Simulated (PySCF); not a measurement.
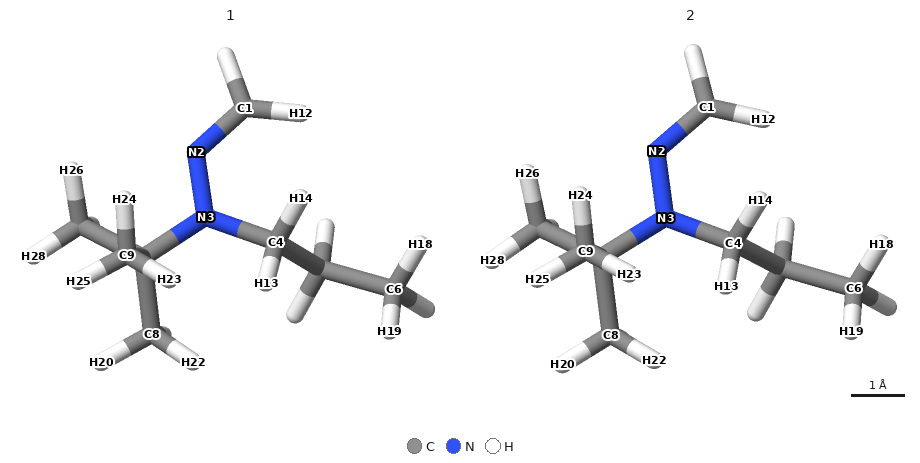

Two geometries of C8H18N2, drawn at one scale. One is the start of a relaxation, the other its converged end. Style: stick. Shown at a tilt.

Level of theory: PBE0-D3(BJ)/def2-SVP geometry optimisation, gas phase in PySCF 2.14.0, density-fitted response routines. 

Which geometry has the lower energy?

Structure 2 is the relaxed one. The start comes from GFN2-xTB. Its atoms were then displaced at random by about 0.01 Å. The atom that moves furthest after the best rigid fit is an H atom (0.22 Å). By element the largest moves are H 0.22 Å, C 0.12 Å, N 0.05 Å. Near-neighbour distances that change, for instance: C–N 1.500 → 1.444 Å, C–H 1.070 → 1.101 Å, C–N 1.448 → 1.477 Å, C–C 1.558 → 1.533 Å. Bond angles that change, for instance: N–C–H 129.3° → 125.3°, H–C–H 109.2° → 105.8°, N–C–H 105.7° → 109.0°. The energy falls by 0.258 eV in 10 geometry steps.

Run time: the PBE0-D3(BJ)/def2-SVP geometry optimisation behind this (28 atoms in its input) took 4.5 min of wall time on one thread of AMD EPYC 9R45, with a peak memory of 1 GiB. The host was shared, so the time is rough.
